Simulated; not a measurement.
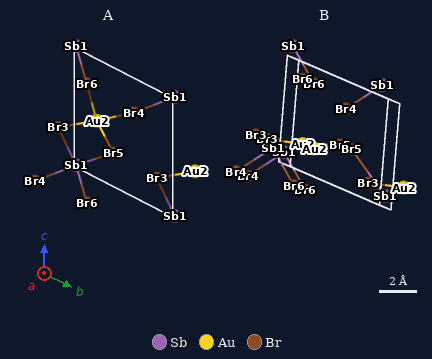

Two geometries of solid SbAuBr₄ (built on the VBO4-82 type type), drawn at one scale. One is the start of a relaxation, the other its converged end. The picture is a ball-and-stick view of the cell of the calculation, reduced to other axes, seen along the a axis. Lengths and directions refer to the drawn axes.

Theory: DFT, PBEsol, plane waves, PAW. Set-up: plane-wave cutoff 420 eV; k-point mesh 4 × 4 × 4; occupations fermi dirac; smearing width 0.05 eV; no spin polarisation; cell and atoms relaxed; force threshold 0.01 eV/Å; at most 120 steps.

Which geometry has the lower energy?

Answer. Structure B is the relaxed one. Case: shaken. After 28 accepted moves (34 points after the start) the energy has fallen by 1.001 eV per cell of the calculation. Largest force component: 1.3 eV/Å at the start, 0.0034 eV/Å at the end. The pressure goes from 0.77 to 0.00 GPa. The line search rejected the trial steps at points 13, 16, 29, 32 of the run. At 2 points the geometry stayed and the basis and grid were re-selected for the new cell (energy shift of 5.5 meV per cell of the calculation at most each time). Au2 moves most relative to the cell: 1.31 Å roughly along −c. By element the largest moves are Au 1.31 Å, Br 1.25 Å, Sb 0.93 Å. Cell: a 5.892 → 6.409 Å (+8.8 %), b 5.999 → 5.989 Å (−0.2 %), c 7.053 → 6.429 Å (−8.8 %), α 114.7° → 103.6°, β 114.0° → 114.3°, γ 90.1° → 102.6°. Volume +1.0 %. Near-neighbour distances that change, for instance: Sb1–Br5 5.018 → 3.130 Å, Sb1–Br5 (another image) 2.687 → 3.799 Å, Au2–Br4 2.593 → 3.640 Å, Au2–Br6 2.736 → 3.538 Å. Bonds break, among them: Au2–Br4 (2.59 → 3.64 Å), Sb1–Br5 (2.69 → 3.80 Å). Among the angles between lasting bonds that change: Br3–Au2–Br5 121.7° → 173.3°, Br3–Sb1–Br6 107.4° → 88.9°, Br4–Sb1–Br6 107.4° → 94.5°. The space group stays P1 (No. 1). The run took 6.9 min on 2 threads of Arm Neoverse V1, with other jobs on the host, peak memory 0.57 GiB.
